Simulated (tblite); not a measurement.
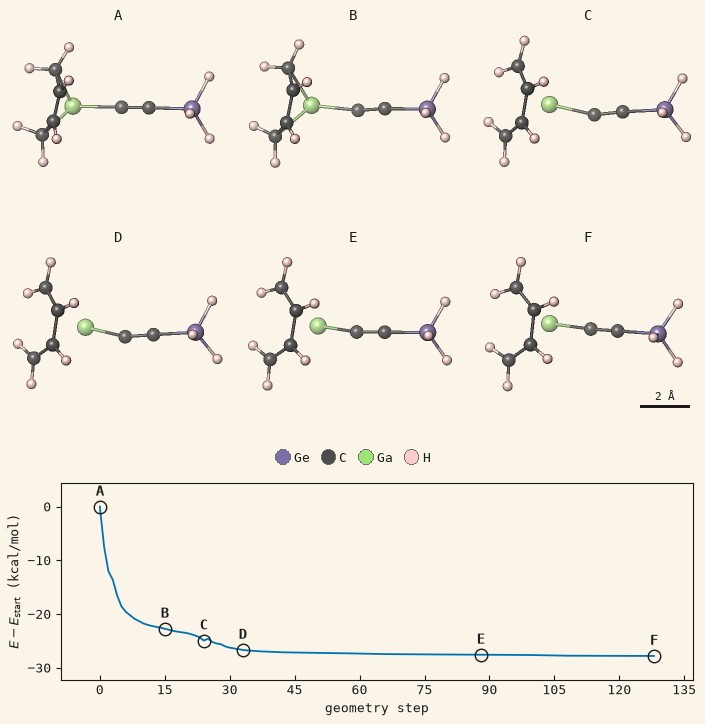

Frames of a relaxation of C6H9GaGe, marked on the history of the run. A ball-and-stick model, seen face on.

Theory: GFN2-xTB geometry optimisation, gas phase (tblite). 

**Describe the path.**

The atom that moves furthest after the best rigid fit is an H atom (0.97 Å). Largest moves by element: H 0.97 Å, Ga 0.65 Å, C 0.51 Å, Ge 0.23 Å. Among the contacts that change: C–Ga 2.072 → 3.033 Å, C–Ga 2.175 → 3.027 Å, C–Ga 2.593 → 3.046 Å, C–Ga 2.716 → 3.036 Å. Bonds break: C–Ga (2.07 → 3.03 Å), C–Ga (2.17 → 3.03 Å). Among the angles between lasting bonds that change: C–C–H 108.9° → 122.4°, C–C–H 126.5° → 115.3°, C–C–C 114.7° → 125.6°. The energy falls by 27.8 kcal/mol in 128 geometry steps. From step 0 to 15: an H atom moves most (0.28 Å), energy −22.7 kcal/mol. From step 15 to 24: an H atom moves most (0.44 Å), energy −2.20 kcal/mol. From step 24 to 33: the Ga atom moves most (0.36 Å), energy −1.74 kcal/mol. From step 33 to 88: an H atom moves most (0.31 Å), energy −0.90 kcal/mol. From step 88 to 128: an H atom moves most (0.42 Å), energy −0.23 kcal/mol.

The GFN2-xTB geometry optimisation behind this (17 atoms in its input) needed 1.8 s of wall time on one thread of Arm Neoverse N1, with a peak memory of 0.18 GiB. The host was shared with other jobs.
